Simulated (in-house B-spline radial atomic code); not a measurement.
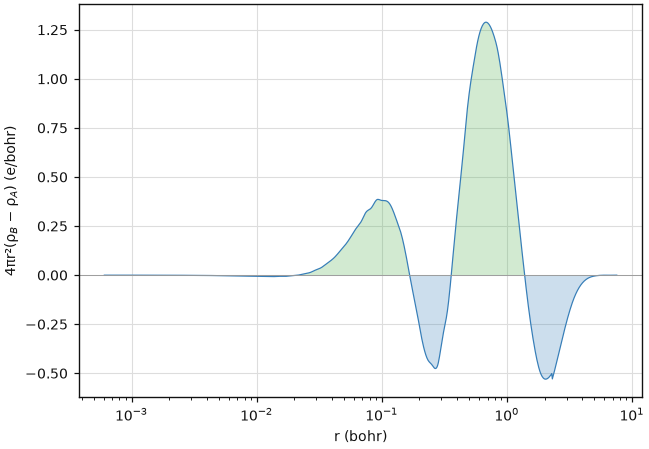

The arsenic ion As⁵⁺ was computed in two configurations: [Ar] 3d10; [Ne] 3s2 3p5 3d10 4d1 (high spin). Method: non-relativistic PBE, spin-polarised, spherical fractional occupations, point nucleus, basis-set limit; computed with an in-house B-spline radial code.

The plot shows the radial density of run B less that of run A; on the logarithmic r axis, areas aren't charges.

Assign A and B and describe the change of the density.

Answer. A is [Ne] 3s2 3p5 3d10 4d1 (high spin); B is [Ar] 3d10. B holds 0.83 electrons more than A where the difference is positive (most at r = 0.68 bohr) and 0.83 electrons fewer where it is negative (most at r = 2.0 bohr), with no net change. The energy of B less that of A is −166.1 eV.

Cost: of two timed runs behind this, the shorter needed 0.13 s of wall time and the longer 0.14 s, on one thread (processor not recorded).
